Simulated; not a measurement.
**FGeH3···NH3···H2O: density, localisation and related maps**

```yaml
atoms:
  - { symbol: Ge, position_ang: [-0.7059, -0.3449, -1.5873] }
  - { symbol: F, position_ang: [0.9967, 0.0533, -1.2116] }
  - { symbol: H, position_ang: [-0.6209, -1.0225, -2.9783] }
  - { symbol: H, position_ang: [-1.4675, 0.9979, -1.6511] }
  - { symbol: H, position_ang: [-1.2008, -1.3058, -0.4873] }
  - { symbol: H, position_ang: [0.0504, 0.3722, 1.4226] }
  - { symbol: N, position_ang: [-0.4122, 1.2961, 1.3902] }
  - { symbol: H, position_ang: [1.4953, -0.8164, 0.3466] }
  - { symbol: O, position_ang: [1.3053, -1.2691, 1.1985] }
  - { symbol: H, position_ang: [-0.0067, 1.7935, 0.5880] }
  - { symbol: H, position_ang: [-1.4012, 1.1334, 1.1662] }
  - { symbol: H, position_ang: [1.9676, -0.8878, 1.8035] }
```

All numbers below come from RKS PBE-D4/def2-SVP.

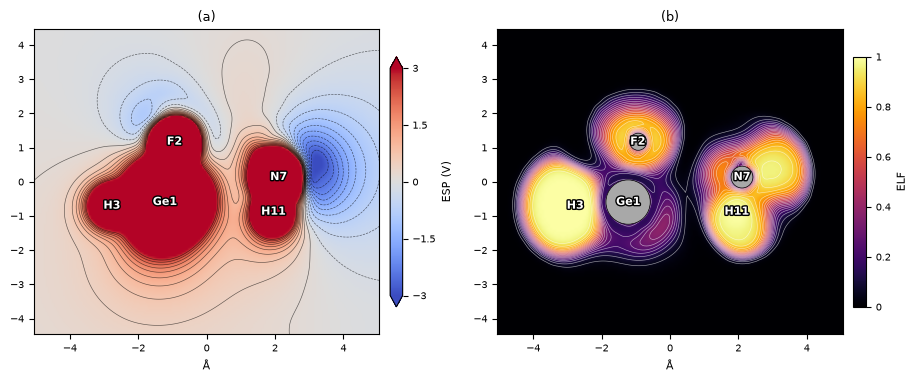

Figure 1. (a) electrostatic potential; (b) ELF on the plane of atoms F2, Ge1 and H3. Grey discs cover the atomic cores in the ELF map.

Q: What do the fields say about this system?

A: Atoms in the plane: Ge, F, H and N. Ge–F (1.79 Å): the ELF peaks at about 0.80 in the valence shell of F, 0.5 Å from its nucleus, and is about 0.25 at the midpoint. N–H (1.03 Å): the ELF climbs to about 1 towards the hydrogen, as it does in any bond to H; a covalent bond by its length. Ge–H (1.55 Å): the ELF climbs to about 1 towards the hydrogen. The ELF also peaks beside N7 and F2, away from the bonds: lone-pair regions. Outside the dense part of the complex the potential is most negative (−3.1 V) near N7.

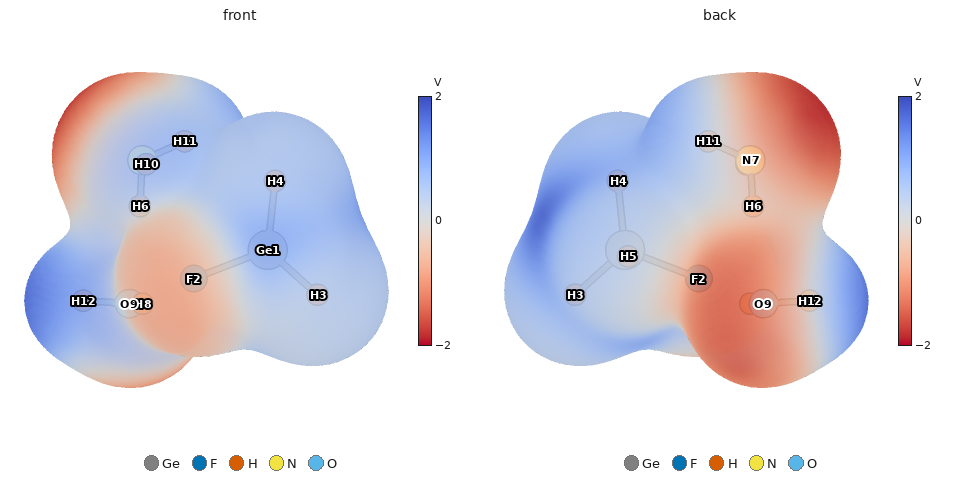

Figure 2. The electrostatic potential painted on the density surface at 0.001 e/bohr³, seen from the front and from behind; the colour scale runs from red (negative) to blue (positive).

Q: Describe the electrostatic potential map.

A: The most negative region (about −1.8 V) lies over N7, the most positive (about +1.6 V) over Ge1. N7 is a likely acceptor of a hydrogen bond.

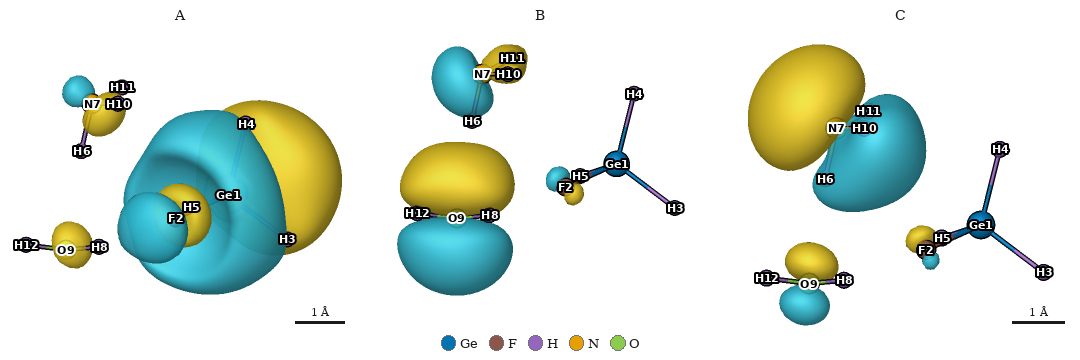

Figure 3. Three frontier orbitals at ±0.08 Å⁻³ᐟ² (yellow and cyan are the two phases), in no order.

Q: Which picture is the HOMO−1, the HOMO and the LUMO?

A: B is the HOMO−1 (−6.60 eV). Its weight (Hirshfeld) is mainly on O9 (about 80 %); largely a lone pair of O9. C is the HOMO (−5.39 eV). Its weight (Hirshfeld) is mainly on N7 (about 80 %); largely a lone pair of N7. A is the LUMO (−1.24 eV). By Hirshfeld shares it lies mainly on Ge1 (about 60 %) and F2 (about 15 %).

Q: What is the HOMO–LUMO gap?

A: 4.15 eV between the orbital energies.

Run time: the PBE-D4/def2-SVP relaxation behind this (12 atoms in its input) took 11 s of wall time on 2 threads of Intel Xeon Platinum 8488C (Sapphire Rapids), with a peak memory of 0.17 GiB. Launch command: `dft run input.yaml --threads 2 --pin off --max-ram 3072MiB --backend cpu --events-out ev --progress --plain --runs-dir out`. The host was shared with other jobs. The program was a development build.
